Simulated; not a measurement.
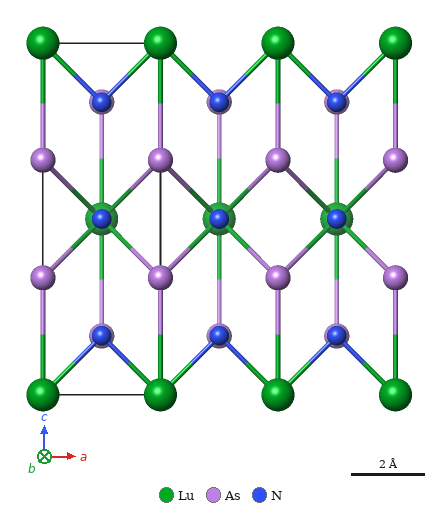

This is the input geometry for a relaxation of crystalline LuAs2N3 (built on the NaPr2Se3-71 type type). Style: ball-and-stick. Shown: the conventional cell (2 times the calculation's cell), repeated 3 × 1 × 1 with one cell outlined, along the b axis. Lengths and directions refer to the drawn axes.

The calculation used DFT, r2SCAN+rVV10, plane waves, PAW.

Input file:
```yaml
crystal:
  lattice:
    - [-1.6315826363, 2.3133243614, 4.881809205]
    - [1.6315826363, -2.3133243614, 4.881809205]
    - [1.6315826363, 2.3133243614, -4.881809205]
  atoms:
    - { symbol: Lu, position: [0.0, 0.0, 0.0] }
    - { symbol: As, position: [0.6673150859, 0.6673150859, 0.0] }
    - { symbol: As, position: [0.3326849141, 0.3326849141, 0.0] }
    - { symbol: "N", position: [0.5, 0.0, 0.5] }
    - { symbol: "N", position: [0.1680523032, 0.6680523032, 0.5] }
    - { symbol: "N", position: [0.8319476968, 0.3319476968, 0.5] }
kpoints:
  mp_grid: { grid: [8, 8, 8] }
hamiltonian:
  xc: r2scan
  dispersion: rvv10
scf:
  occupations: { method: fermi_dirac, width: 0.03 }
relax:
  f_tol: 0.01
  cell: {}
  max_steps: 120
```

Launched with:
```bash
dft run input.yaml --threads 2 --pin off --max-ram 2211MiB --backend cpu --events-out ev --progress --plain --runs-dir out
```

Q: What does the optimiser find from here?

A: The energy falls by 0.7 meV per atom in 4 accepted moves (5 points after the start). The largest force component goes from 0.0036 to under 0.0001 eV/Å. Pressure: 1.86 GPa at the start and 0.00 GPa at the end. The SCF was repeated once at an unchanged geometry on a basis and grid sized afresh for the cell, which shifted the energy by 0.1 meV per atom at most. The atoms keep their places relative to the cell (all moves are under 0.005 Å). The volume changes by +1.0 %, with a 3.263 → 3.277 Å (+0.4 %), b 4.627 → 4.642 Å (+0.3 %), c 9.764 → 9.787 Å (+0.2 %). Among the contacts that change: Lu1–Lu1 3.263 → 3.277 Å, Lu1–As2 3.268 → 3.279 Å, Lu1–As2 (another image) 3.248 → 3.256 Å, Lu1–N4 2.313 → 2.321 Å. The space group stays Immm (No. 71).

History of the run:

```tsv
step	E − E(0), meV/atom	largest force component, eV/Å	pressure, GPa	volume, Å³/atom	note
0	0.00	0.0036	1.86	12.284	
1	-0.55	0.0386	-0.57	12.447	
2	-0.66	0.0055	-0.06	12.413	
3	-0.67	0.0023	0.06	12.405	
4	-0.67	0.0002	0.00	12.409	
5	-0.73	0.0001	0.00	12.409	same geometry, new basis
```

The structure at the end:

```
CELL_PARAMETERS angstrom
-1.63872 2.32106 4.89373
1.63872 -2.32106 4.89373
1.63872 2.32106 -4.89373
ATOMIC_POSITIONS crystal
Lu 0.00000 0.00000 0.00000
As 0.66731 0.66731 0.00000
As 0.33269 0.33269 0.00000
N 0.50000 0.00000 0.50000
N 0.16789 0.66789 0.50000
N 0.83211 0.33211 0.50000
```

The r2SCAN+rVV10 relaxation behind this (6 atoms in its input) took 1.8 min of wall time on 2 threads of Arm Neoverse V2, with a peak memory of 0.83 GiB. The host was shared, and the program was a development build.
